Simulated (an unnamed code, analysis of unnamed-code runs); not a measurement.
## A defect in a sheet: Se_S in monolayer NbS2Br2

Question: what does Se_S cost in monolayer NbS2Br2, which spin state does it take, and where do its states lie against the vacuum level? Model: a cell of 40 host atoms with 1 S taken out and 1 Se put in, with vacuum above and below.

Main program and level: unnamed code; plane-wave PAW DFT, PBEsol and LDA; supercells relaxed in a periodic cell with vacuum, the primitive cell and the final single points with the Coulomb interaction cut along the normal.

**1. The structure**

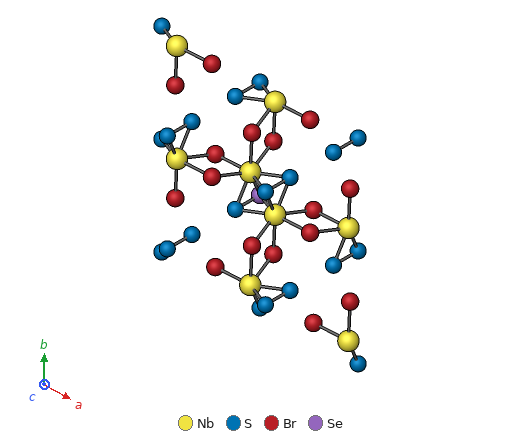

The cell as given, from above (niobium yellow, sulfur blue, bromine red, selenium purple). Bonds to atoms that aren't drawn are left out. Some periodic images of atoms are drawn too.

The cell holds 40 atoms: 8 Nb, 15 S, 16 Br and 1 Se. Its edges and angles: a = 13.026 Å, b = 13.026 Å, c = 35.000 Å, α = 90.0°, β = 90.0°, γ = 119.7°. It derives from NbS2Br2 (NbS2Br2 monolayer (from P-1)), repeated 2×2×1. Vacuum lies along c. Nearest the centre at fractional (0.549, 0.424, 0.442): Se26 at 0.00 Å, S5 at 2.02 Å, Nb22 at 2.48 Å, Nb31 at 2.48 Å, Br30 at 3.24 Å, Br39 at 3.24 Å, S33 at 3.50 Å, Br29 at 3.53 Å.

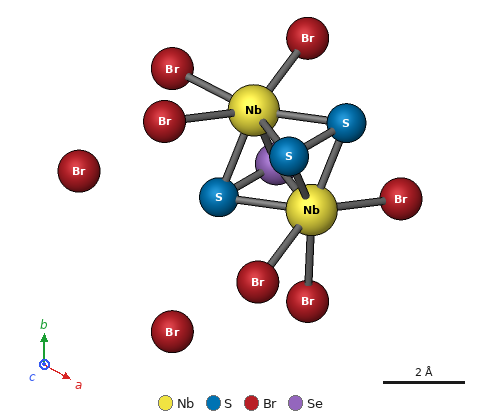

The atoms within 5 Å of the centre. Bonds to atoms that aren't drawn are left out.

Coordinates:

```xyz
40
Lattice="13.0263 -0.0127 0.0000 -6.4383 11.3240 0.0000 0.0000 0.0000 35.0000" Properties=species:S:1:pos:R:3
Nb   -0.0084    0.0077   17.5000
Nb   -0.7636    4.2347   17.5000
S     2.1419    0.8670   18.3500
S    -1.9047    5.1082   19.5195
S     3.5992    3.3690   16.6500
S    -2.0864    4.7961   15.4805
Br   -1.0409    2.0249   19.0311
Br    1.5004    4.3318   19.0311
Br    0.2689    2.2174   15.9689
Br    1.0216    5.5662   15.9689
Nb   -3.2276    5.6697   17.5000
Nb   -3.9827    9.8967   17.5000
S    -1.0772    6.5290   18.3500
S    -5.1239   10.7702   19.5195
S     0.3801    9.0310   16.6500
S    -5.3056   10.4581   15.4805
Br   -4.2601    7.6869   19.0311
Br   -1.7187    9.9938   19.0311
Br   -2.9502    7.8794   15.9689
Br   -2.1976   11.2282   15.9689
Nb    6.5047    0.0013   17.5000
Nb    5.7496    4.2283   17.5000
S     8.6551    0.8606   18.3500
S     4.6084    5.1019   19.5195
S    10.1124    3.3626   16.6500
Se    4.4267    4.7898   15.4805
Br    5.4722    2.0186   19.0311
Br    8.0136    4.3255   19.0311
Br    6.7821    2.2111   15.9689
Br    7.5347    5.5598   15.9689
Nb    3.2856    5.6633   17.5000
Nb    2.5304    9.8903   17.5000
S     5.4359    6.5226   18.3500
S     1.3893   10.7639   19.5195
S     6.8932    9.0246   16.6500
S     1.2076   10.4518   15.4805
Br    2.2531    7.6806   19.0311
Br    4.7944    9.9875   19.0311
Br    3.5629    7.8731   15.9689
Br    4.3156   11.2218   15.9689
```

The cell's shortest repeat is 13.0 Å.

**2. The perfect sheet**

One layer is cut from the bulk crystal and relaxed, atoms and in-plane cell, with the Coulomb interaction cut along the normal so that the layer doesn't feel its images.

Contents of cell/input.yaml:

```yaml
crystal:
  lattice:
    - [6.622945, 0.0, 0.0]
    - [-3.267765, 5.767036, 0.0]
    - [0.0, 0.0, 28.07475]
  atoms:
    - { symbol: Nb, position: [0.0, 0.0, 0.5000908] }
    - { symbol: Nb, position: [0.2519364, 0.7495533, 0.4999092] }
    - { symbol: S, position: [0.4007622, 0.1494203, 0.5311475] }
    - { symbol: S, position: [0.1559837, 0.9037747, 0.5725697] }
    - { symbol: S, position: [0.8511742, 0.600133, 0.4688525] }
    - { symbol: S, position: [0.0959527, 0.8457786, 0.4274303] }
    - { symbol: Br, position: [0.0161093, 0.3580472, 0.5550797] }
    - { symbol: Br, position: [0.608139, 0.7636996, 0.5550942] }
    - { symbol: Br, position: [0.235827, 0.391506, 0.4449203] }
    - { symbol: Br, position: [0.6437974, 0.9858537, 0.4449058] }
  periodic: [true, true, false]
basis:
  ecutwfc: 420
  xc_grid: 2
hamiltonian:
  xc: pbesol
kpoints:
  mp_grid: { grid: [6, 6, 1] }
scf:
  occupations: { method: fermi_dirac, width: 0.02 }
  max_iter: 80
relax:
  f_tol: 0.005
  max_steps: 60
  cell: {}
output:
  forces: true
checkpoint:
  write: "../cell.run"
  compress: false
  write_wavefunctions: false
  write_every: 100000
```

Run with:

```console
$ dft run input.yaml --threads 4 --pin off --max-ram 10362MiB --backend cpu --events-out ev --progress --plain --runs-dir out
```

Numbers of over 12 decimals in the logs are rounded to 6 here.

The program printed:

```text
[... repeated set-up lines and file paths are left out, and long positions are rounded to six places ...]
Warning: crystal.periodic: the lattice vector that does not repeat stood 0.000° off the slab's normal, 28.075 Å along it as the deck builds it. [...]
crystal.periodic: the lattice vector that does not repeat stood 0.000° off the slab's normal, 28.075 Å along it as the deck builds it. [...]
Engine: dft, aarch64-unknown-linux-gnu
Pseudopotentials: kind: paw
Pseudopotential: Nb, paw, valence charge 13, recommended cutoff 420 eV (normal), Nb.paw
Pseudopotential: S, paw, valence charge 6, recommended cutoff 420 eV (normal), S.paw
Pseudopotential: Br, paw, valence charge 7, recommended cutoff 420 eV (normal), Br.paw
Functional definition: PBEsol
  exchange = pbesol_x
  correlation = pbesol_c
Crystal: 10 atoms, lattice volume = 1220.304 Å³
Basis set: ecut = 420 eV, 23787 PW (Γ), exchange–correlation on 90×90×432 points (8 copies of the dense FFT grid, shifted against one another)
Bands: 49, of which v1, the nominal top of the filled ones, is band 39 counted from 1 (38 counted from 0)
Symmetry: 2 space group operations
Space group: P-1 (ITA 2), of the structure as read, at distance tolerance 1.1e-4 Å
k-points: 20 of 36
Non-local potential: Nb, projectors of the file, l = 0: 3, l = 1: 2, l = 2: 2, l = 3: 1
Non-local potential: S, projectors of the file, l = 0: 2, l = 1: 2, l = 2: 2
Non-local potential: Br, projectors of the file, l = 0: 2, l = 1: 2, l = 2: 2
PAW form: soft (Blöchl's): semilocal exchange-correlation on the pseudo side does not see the compensation charge
PAW frozen core: Nb, regenerated for the run's functional, and the local potential with it (the file was generated under x = pbe(κ = 0.804, μ = 0.219515), c = pbe(β = 0.066725))
PAW frozen core: S, regenerated for the run's functional, and the local potential with it (the file was generated under x = pbe(κ = 0.804, μ = 0.219515), c = pbe(β = 0.066725))
PAW frozen core: Br, regenerated for the run's functional, and the local potential with it (the file was generated under x = pbe(κ = 0.804, μ = 0.219515), c = pbe(β = 0.066725))
PAW one-centre angular grid: Nb, 590 points (default); XC on 64 Gauss nodes
PAW one-centre angular grid: S, 110 points (default); XC on 64 Gauss nodes
PAW one-centre angular grid: Br, 110 points (default); XC on 64 Gauss nodes
Initial density: superposition of atomic densities (neutral atoms: chi_scale 0, normalization atom), corrected by the library's trained network
Initial wavefunctions: pseudopotential atomic-orbital guess
Functional: x = pbesol(κ = 0.804, μ = 0.123457), c = pbesol(β = 0.046)
[...]
basis re-selected at this cell: Δ(F+E_penalty+E_count) = +7.613e-4 eV, ΔP = +0.000 N/m vs the last step (what re-selecting the basis moved, of the pressure what is left beyond the Pulay correction that the steps carried, after the strain that the cell walked [...]
SCF converged after 7 iterations
Free energy (F): -23485.429549 eV
Harris-Foulkes:  -23485.429549 eV  (|F-HF|=6.55e-11)
Internal energy: -23485.429549 eV  (E = F + TS)
E sigma→0 (E₀):  -23485.429549 eV
Fermi energy:    -4.764199 eV
--- Per-component energies (eV) ---
  E_band       = -1392.119786
  E_kinetic    = 1749.327899
  E_local      = -99870.256812  (includes V_loc(G=0)·N_el)
  E_nonlocal   = 640.092014
  E_hartree    = 48780.281807
  E_xc         = -1778.701181
  E_vxc        = -1188.656350  (∫ρ·V_xc dr)
  E_paw        = -17183.211623  (= ΣΔE_a)
  E_vpaw       = -283.190326  (= ΣTr[D̂ρ^β])
  E_aug_tail   = 0.000014  (compensation charges beyond the density's cutoff)
  E_ewald      = 44176.044037
  E_core_change = 0.994296  (= ΣΔE_core)
  E_smearing   = -0.000000  (= −TS)
  E_closure    = -0.000000  (closes the sum)
  Σ components = -23485.429549   (vs F -23485.429549, Δ=0.00e0)
--- Forces (eV/Å), atoms counted from 1 ---
  atom   1  Nb     0.00125181     0.00016887    -0.00011563
  atom   2  Nb    -0.00125181    -0.00016887     0.00011563
  atom   3  S      0.00089450     0.00200305     0.00101988
  atom   4  S      0.00008543    -0.00026633    -0.00413766
  atom   5  S     -0.00089450    -0.00200305    -0.00101988
  atom   6  S     -0.00008543     0.00026633     0.00413766
  atom   7  Br     0.00007453    -0.00080555    -0.00073278
  atom   8  Br    -0.00071216    -0.00034105    -0.00064093
  atom   9  Br    -0.00007453     0.00080555     0.00073278
  atom  10  Br     0.00071216     0.00034105     0.00064093
  max |Σ_I F_I| component: 1.08e-19 eV/Å
--- 2D stress c σ (N/m, compression-positive) ---
       -0.002786       0.004635       0.000000
        0.004635       0.003114       0.000000
        0.000000       0.000000       0.000000
  P = ½ c Tr σ = 0.0002 N/m
--- Relaxed structure (6 steps of the walk, 6 accepted, 1 SCFs on fresh bases) ---
  F+E_penalty+E_count = -23485.42954865 eV   max|allowed force component| = 4.138e-3 eV/Å   (the final SCF, on the basis selected at the relaxed cell)
  cell:  # Å, volume = 1177.5630 Å³
    - [6.513155, -0.00637224, 0]
    - [-3.219143, 5.662005, 0]
    - [0, 0, 31.9495047403]
  atoms:
    - { symbol: Nb, position: [-0.000623, 0.001355, 0.439361] }
    - { symbol: Nb, position: [0.252559, 0.748199, 0.439361] }
    - { symbol: S, position: [0.404770, 0.153582, 0.465966] }
    - { symbol: S, position: [0.153555, 0.902368, 0.502572] }
    - { symbol: S, position: [0.847166, 0.595972, 0.412756] }
    - { symbol: S, position: [0.098381, 0.847185, 0.376151] }
    - { symbol: Br, position: [0.016950, 0.357655, 0.487284] }
    - { symbol: Br, position: [0.608843, 0.765757, 0.487284] }
    - { symbol: Br, position: [0.234986, 0.391898, 0.391438] }
    - { symbol: Br, position: [0.643093, 0.983796, 0.391438] }
```

The job ended after 2.5 min (4 threads of Arm Neoverse V1, shared host; peak memory 2.3 GiB).

The in-plane vectors went from 6.623 and 6.628 Å, as in the bulk, to 6.513 and 6.513 Å; the layer is 4.04 Å thick between its outer atoms.

**3. Does the sheet stay flat and symmetric?**

The defect-free supercell is relaxed from atoms displaced by 0.08 Å at random. A buckling or a charge-density wave of the sheet itself would otherwise be counted to the defect.

Contents of pristine.relax/input.yaml:

```yaml
crystal:
  lattice:
    - [13.0263107585, -0.0127444863, 0.0]
    - [-6.4382869384, 11.3240093899, 0.0]
    - [0.0, 0.0, 16.0]
  atoms:
    - { symbol: Nb, position: [-0.000311257, 0.0006773869, 0.5000001816] }
    - { symbol: Nb, position: [0.126279447, 0.3740992531, 0.4999998184] }
    - { symbol: S, position: [0.2023850366, 0.0767907636, 0.5531264233] }
    - { symbol: S, position: [0.0767776756, 0.4511839564, 0.6262218604] }
[... 30 atom lines left out ...]
    - { symbol: S, position: [0.9235831534, 0.7979858764, 0.4468735767] }
    - { symbol: S, position: [0.5491905144, 0.9235926836, 0.3737781396] }
    - { symbol: Br, position: [0.5084749989, 0.6788275612, 0.5956943911] }
    - { symbol: Br, position: [0.8044216826, 0.8828786269, 0.5956945561] }
    - { symbol: Br, position: [0.6174931911, 0.6959490788, 0.4043056089] }
    - { symbol: Br, position: [0.8215465074, 0.9918980131, 0.4043054439] }
basis:
  ecutwfc: 420
  xc_grid: 2
hamiltonian:
  xc: pbesol
kpoints:
  mp_grid: { grid: [1, 1, 1] }
scf:
  occupations: { method: fermi_dirac, width: 0.01 }
  max_iter: 80
output:
  forces: true
relax:
  f_tol: 0.015
  max_steps: 100
  random_displacement: { amplitude: 0.08, seed: 8713 }
```

The program printed:

```text
[...]
Warning: crystal.lattice misses the space group found at crystal.symmetry.tolerance 1.0e-5 in a digit that the deck types, which is why this is a warning: making the lattice exact moves one of its numbers by a whole unit of that number's last typed decimal, [...]
[...]
Crystal: 40 atoms, lattice volume = 2358.848 Å³
Basis set: ecut = 420 eV, 46189 PW (Γ), exchange–correlation on 180×180×216 points (8 copies of the dense FFT grid, shifted against one another)
Bands: 196, of which v1, the nominal top of the filled ones, is band 156 counted from 1 (155 counted from 0)
Symmetry: 1 space group operations
k-points: 1
[...]
SCF iter   1: F=—  HF=-93940.163406 eV  |F-HF|=—  |Δ(HF+E_count)|=         —  Δρ=3.78e-3  dr2=3.25e-1  ethr=1.77e-3  ⟨swp⟩=7.0  Hψ=912  notcnv=0  defer=2
[...]
- { symbol: S, position: [0.075526, 0.949163, 0.626227] }
    - { symbol: S, position: [0.423756, 0.797445, 0.445814] }
    - { symbol: S, position: [0.050008, 0.923750, 0.374032] }
    - { symbol: Br, position: [0.007611, 0.677837, 0.595442] }
    - { symbol: Br, position: [0.304142, 0.881187, 0.595214] }
    - { symbol: Br, position: [0.118034, 0.695104, 0.404911] }
    - { symbol: Br, position: [0.321352, 0.991662, 0.404689] }
    - { symbol: Nb, position: [0.499514, -0.000231, 0.499934] }
    - { symbol: Nb, position: [0.626051, 0.373274, 0.500057] }
[...]
- { symbol: Nb, position: [0.499571, 0.499798, 0.499987] }
    - { symbol: Nb, position: [0.626060, 0.873311, 0.499988] }
    - { symbol: S, position: [0.701896, 0.575609, 0.554152] }
    - { symbol: S, position: [0.575286, 0.949098, 0.626063] }
    - { symbol: S, position: [0.923607, 0.797348, 0.446184] }
    - { symbol: S, position: [0.550296, 0.923999, 0.373829] }
    - { symbol: Br, position: [0.507503, 0.677852, 0.595197] }
    - { symbol: Br, position: [0.804110, 0.881410, 0.595405] }
    - { symbol: Br, position: [0.618132, 0.695239, 0.404748] }
    - { symbol: Br, position: [0.821584, 0.991866, 0.404847] }
[key lines of the parts left out:]
SCF converged after 8 iterations
Free energy (F): -93941.917929 eV
Fermi energy:    0.007748 eV
```

The job ended after 50 s (4 threads; peak memory 1.9 GiB; 3.2 min of CPU time).

At the zone centre alone the symmetric supercell lies within 5 meV an atom of the primitive cell's dense mesh.

It ends 0.004 eV below the symmetric cell, so the symmetric sheet is kept as the host.

**4. Band edges against the vacuum level**

With the interaction cut along the normal, the potential far from the sheet is the zero of energy, so band edges and defect states of different cells share one scale, as long as a cell has no dipole along the normal.

Contents of host/input.yaml:

```yaml
crystal:
  lattice:
    - [6.5131553793, -0.0063722431, 0.0]
    - [-3.2191434692, 5.662004695, 0.0]
    - [0.0, 0.0, 35.0]
  atoms:
    - { symbol: Nb, position: [-0.0006225139, 0.0013547737, 0.500000083] }
    - { symbol: Nb, position: [0.2525588939, 0.7481985063, 0.499999917] }
    - { symbol: S, position: [0.4047700732, 0.1535815272, 0.5242863649] }
    - { symbol: S, position: [0.1535553512, 0.9023679127, 0.5577014219] }
    - { symbol: S, position: [0.8471663068, 0.5959717528, 0.4757136351] }
    - { symbol: S, position: [0.0983810288, 0.8471853673, 0.4422985781] }
    - { symbol: Br, position: [0.0169499977, 0.3576551225, 0.5437460074] }
    - { symbol: Br, position: [0.6088433653, 0.7657572537, 0.5437460828] }
    - { symbol: Br, position: [0.2349863823, 0.3918981575, 0.4562539926] }
    - { symbol: Br, position: [0.6430930147, 0.9837960263, 0.4562539172] }
  periodic: [true, true, false]
basis:
  ecutwfc: 420
  xc_grid: 2
hamiltonian:
  xc: pbesol
kpoints:
  mp_grid: { grid: [2, 2, 1] }
  band_path: { path: [VBM, CBM], npoints: 1 }
scf:
  occupations: { method: fixed }
  max_iter: 80
output:
  forces: true
  eigenvalues: true
  write_potential: true
  volumetric_format: npy
```

The program printed:

```text
[...]
Warning: the atoms were moved onto the symmetric positions of the space group found under crystal.symmetry.tolerance 1.0e-5 (fractional; [...]
[...]
Crystal: 10 atoms, lattice volume = 1289.995 Å³
Basis set: ecut = 420 eV, 25137 PW (Γ), exchange–correlation on 90×90×480 points (8 copies of the dense FFT grid, shifted against one another)
Bands: 49, of which v1, the nominal top of the filled ones, is band 39 counted from 1 (38 counted from 0)
Symmetry: 4 space group operations
[...]
k-points: 3 of 4
[...]
SCF iter   1: F=—  HF=-23485.473513 eV  |F-HF|=—  |Δ(HF+E_count)|=         —  Δρ=2.46e-3  dr2=6.70e-2  ethr=1.77e-3  ⟨swp⟩=7.0  Hψ=834  notcnv=0  defer=24
[...]
SCF iter  10: F=-23485.478554 eV  HF=-23485.478554 eV  |F-HF|=2.03e-9  |Δ(HF+E_count)|=  6.18e-11  Δρ=5.18e-7  dr2=3.27e-9  ethr=1.28e-10  ⟨swp⟩=27.3  Hψ=1671  notcnv=0
SCF 1 converged in 10 iterations: F = -23485.478554 eV  dr2 = 3.27e-9
[...]
NSCF: frozen V_eff on 13 k-points
[...]
WARN: The output density's exchange-correlation potential varies sharply where the density is thin. Do not read a vacuum level from v_tot or v_xc, or from such a field of the output density. [...]
SCF converged after 10 iterations
Free energy (F): -23485.478554 eV
[...]
Internal energy: -23485.478554 eV  (E = F + TS)
E sigma→0 (E₀):  -23485.478554 eV
Fermi energy:    -5.557958 eV
[...]
--- Forces (eV/Å), atoms counted from 1 ---
  atom   1  Nb     0.01511287    -0.00880219    -0.00000000
  atom   2  Nb    -0.01511287     0.00880219     0.00000000
  atom   3  S      0.00553363     0.00950094     0.01518783
  atom   4  S     -0.00737396    -0.01266069    -0.03574021
  atom   5  S     -0.00553363    -0.00950094    -0.01518783
  atom   6  S      0.00737396     0.01266069     0.03574021
  atom   7  Br    -0.01059455     0.01669321    -0.01791574
  atom   8  Br     0.01974715    -0.00097870    -0.01791574
  atom   9  Br     0.01059455    -0.01669321     0.01791574
  atom  10  Br    -0.01974715     0.00097870     0.01791574
  max |Σ_I F_I| component: 1.39e-17 eV/Å
--- Band table (eV) ---
[...]
[... further k-points left out ...]
```

Run time: 31 s. Hardware: 4 threads; peak memory 1.7 GiB; 2 min of CPU time.

The band edges were searched for over the zone, on the density of this mesh. The valence top lies 5.55 eV and the conduction bottom 4.01 eV below the vacuum level: a gap of 1.54 eV.

(Continued in part 2 of 3.)

[Logs are printed without paths, hosts, clocks, repeated set-up lines and the standing remarks that a program may print on its own settings, such as how far it seeks lower states.]

[Hosts, paths, dates, database ids (printed as entryN), source tags and the programs' standing remarks are cut or masked in the printed files.]

[Maps of the electrostatic potential energy from the unnamed code leave out the sawtooth potential of an applied field or a dipole correction, so their vacuum need not be flat.]
